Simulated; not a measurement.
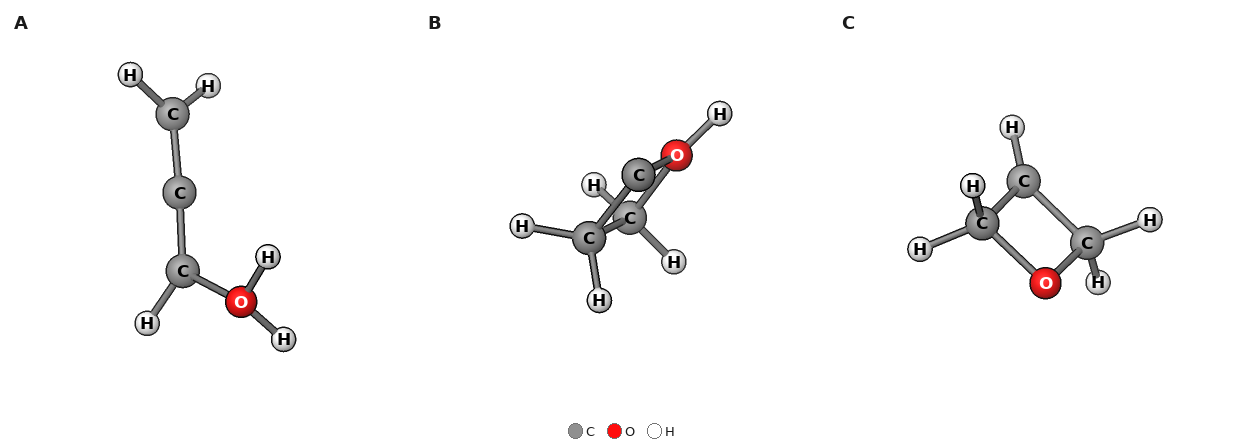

3 stationary structures of one formula. Charge +1, singlet. Geometries: PBE-D4/def2-SVP. Electronic energies: PBE-D4/def2-SVP, without zero-point energy. No frequency run is at hand to confirm each as a minimum. Each is one conformer, not always the lowest.

### Which structure is the most stable?

A is lowest; C lies 0.595 eV above it, B lies 2.201 eV above it.

Timing: 3 timed runs behind this (inputs of 9 atoms) took 15 to 35 s of wall time each, on 2 threads of Arm Neoverse V1. The hosts were shared with other jobs. The program was a development build.
